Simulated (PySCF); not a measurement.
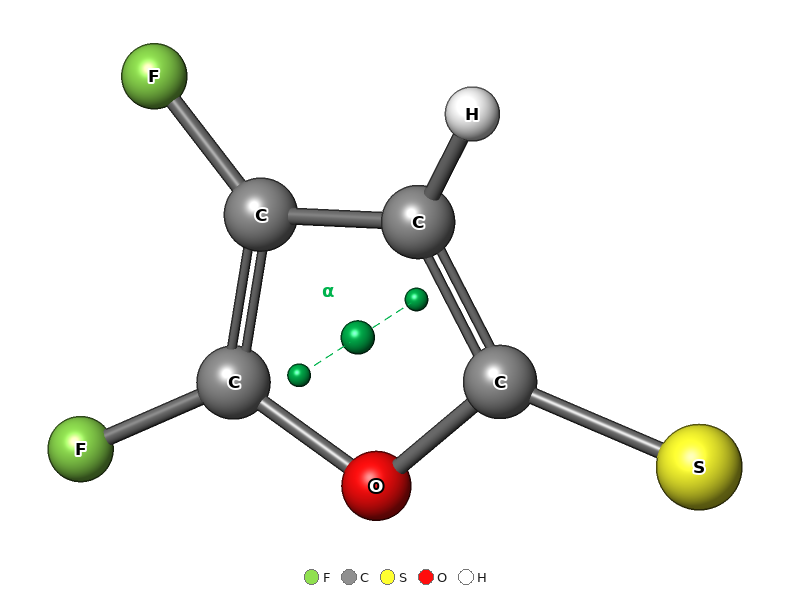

The small points mark where nucleus-independent chemical shifts (NICS) were computed: at the centre of each lettered ring and 1 Å above and below it. State: charge −1, singlet. Geometry: a distorted geometry made from a computed GFN2-xTB structure, not a minimum. Level of theory: GIAO PBE0/pcSseg-1 NMR shielding, non-relativistic, gas phase (PySCF 2.14.0).

Give NICS(0), NICS(1) and the out-of-plane component NICS(1)zz for each ring (means of the two sides).

```json
{"ring": "α", "members": "C4O", "NICS(0)": "−13.6", "NICS(1)": "−7.6", "NICS(1)zz": "−16.5"}
```

Values in ppm.

Question: What do the values say about the ring currents?

Answer: Ring α: diatropic, as in an aromatic ring. NICS is one index among several.

Time and hardware: the PBE0/pcSseg-1 NMR shielding run behind this (9 atoms in its input) took 14 s on one thread (processor not recorded).
